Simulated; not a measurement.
# Density of states of amorphous Ge₂Sb₂Te₅ with 14 at. % C

Amorphous Ge₂Sb₂Te₅ with 14 at. % C. The cell has 84 atoms. It was melted and quenched with a machine-learned potential, then relaxed with the functional used here. A PBE calculation by the program (a plane-wave cutoff of 420 eV and the Γ point alone). The curves show what each element contributes.

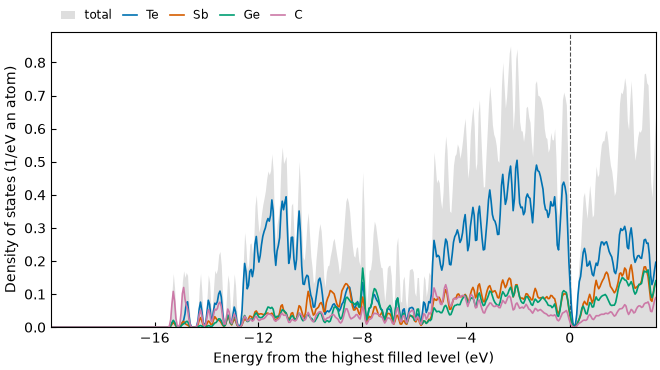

The gap between the highest filled and the lowest empty level is 0.4 eV. Only the Γ point was run; other k-points may narrow this a little. The uppermost 1.5 eV of filled states are mostly Te p (about 65 %), then Sb p (15 %). In the first eV above the gap, Te p has the largest share (about 45 %). Gaps from PBE are as a rule too small. Spin–orbit coupling is left out. Another cell of the same composition would give somewhat different levels, above all at the edges of the gap, where single levels can stand apart from the rest.

Cost of the run (SCF and DOS, PBE+D3(BJ), Ge4Sb4Te10C3, 84 atoms, k-mesh 1×1×1, cutoff 420 eV): 98 s of wall time on 4 threads of Arm Neoverse N1, shared host.
